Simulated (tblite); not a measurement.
# Geometry relaxation, with input and output: PH$_{2}$ (charge −1)

The run: geometry relaxation of PH$_{2}$ (phosphanide), charge −1, SMILES [PH2-]. Method and program: GFN2-xTB geometry optimisation, gas phase (tblite 0.8.0).

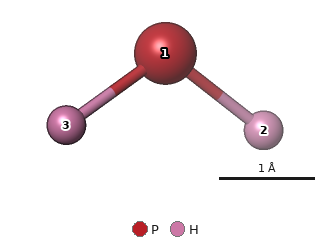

**Figure 1.** The structure as given in the input (ball-and-stick view, seen at a tilt; atoms are numbered from 1 in the order of the input). Bond lengths as drawn: H–P 1.40 to 1.41 Å.

## Summary

- outcome: converged
- total energy: −100.7441 eV
- hardware: 1 CPU thread, shared host
- peak memory: 0.18 GiB

## Input file
```
{"job": {"kind": "relax", "xc": "GFN2-xTB", "basis": "xTB"}, "charge": -1, "multiplicity": 1}
P      0.001600     0.521500    -0.002600
H     -1.165600    -0.260200    -0.011500
H      1.175400    -0.263900     0.001600
```

The first line tells a small driver script what to run in tblite; the rest is the geometry in Å.

Run as:
```bash
OMP_NUM_THREADS=1 python <driver script> task.json out
```

## Log
```
step      E/eV     max force
  0    -100.36123    1.566
  1    -100.42987    1.419
  2    -100.72926    0.898
  3    -100.74217    0.295
  4    -100.74404    0.026
  5    -100.74406    0.004
```

## Trajectory as extended XYZ (Å, eV, eV/Å), 6 frames, from step=0 to step=5
```
3
Properties=species:S:1:pos:R:3:forces:R:3 step=0 energy=-100.36123
P     0.0016    0.5215   -0.0026    0.0940   0.5790   0.0020
H    -1.1656   -0.2602   -0.0115    1.4510  -0.3240   0.0070
H     1.1754   -0.2639    0.0016   -1.5450  -0.2550  -0.0090
3
Properties=species:S:1:pos:R:3:forces:R:3 step=1 energy=-100.42987
P     0.0030    0.5298   -0.0026    0.0490   0.5500   0.0020
H    -1.1449   -0.2648   -0.0114    1.3480  -0.2940   0.0070
H     1.1534   -0.2675    0.0015   -1.3960  -0.2560  -0.0090
3
Properties=species:S:1:pos:R:3:forces:R:3 step=2 energy=-100.72926
P     0.0099    0.6072   -0.0023   -0.3160   0.8410   0.0010
H    -0.9550   -0.3062   -0.0105   -0.1710  -0.2660  -0.0020
H     0.9566   -0.3035    0.0003    0.4870  -0.5750   0.0010
3
Properties=species:S:1:pos:R:3:forces:R:3 step=3 energy=-100.74217
P     0.0056    0.6172   -0.0023   -0.0500   0.2910   0.0010
H    -0.9605   -0.3091   -0.0105   -0.0360  -0.1210  -0.0010
H     0.9664   -0.3107    0.0003    0.0870  -0.1700   0.0000
3
Properties=species:S:1:pos:R:3:forces:R:3 step=4 energy=-100.74404
P     0.0044    0.6265   -0.0023    0.0100   0.0220   0.0000
H    -0.9553   -0.3132   -0.0105   -0.0200  -0.0160   0.0000
H     0.9623   -0.3159    0.0002    0.0100  -0.0060   0.0000
3
Properties=species:S:1:pos:R:3:forces:R:3 step=5 energy=-100.74406
P     0.0046    0.6267   -0.0023    0.0040   0.0010   0.0000
H    -0.9562   -0.3133   -0.0105   -0.0030  -0.0030   0.0000
H     0.9631   -0.3159    0.0003   -0.0010   0.0010   0.0000
```

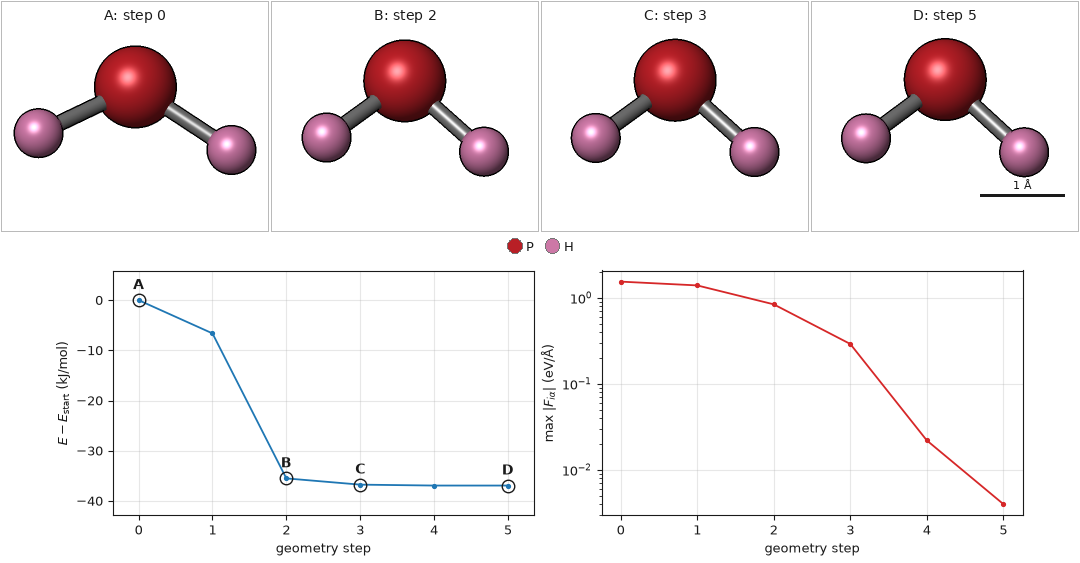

**Figure 2.** Frames of the relaxation (ball-and-stick view, seen at a tilt) above the curves, on which the letters mark them (steps are counted from 0).

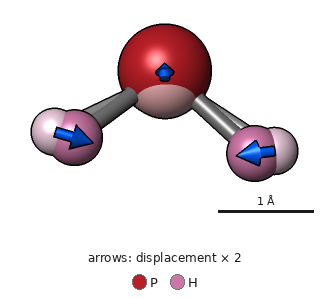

**Figure 3.** Start (faint) and end (solid) with the displacements as blue arrows, magnified 2 times (ball-and-stick view, seen at a tilt). The two geometries are laid on each other by the best rigid fit. The energy falls by 36.9 kJ/mol in 5 geometry steps. The largest force component goes from 1.5 to 0.004 eV/Å. The largest moves after the best rigid fit, 0.22 Å, are those of H2 and H3. Largest moves by element: H 0.22 Å, P 0.11 Å. Distances before and after: P1–H3 1.412 → 1.344 Å, P1–H2 1.405 → 1.344 Å. Among the angles that change: H2–P1–H3 112.4° → 91.1°. (Atoms are counted from 1 in the order of the input.)

The GFN2-xTB geometry optimisation behind this (3 atoms in its input) took 0.01 s of wall time on one thread of Arm Neoverse V1. The machine was shared with other jobs.
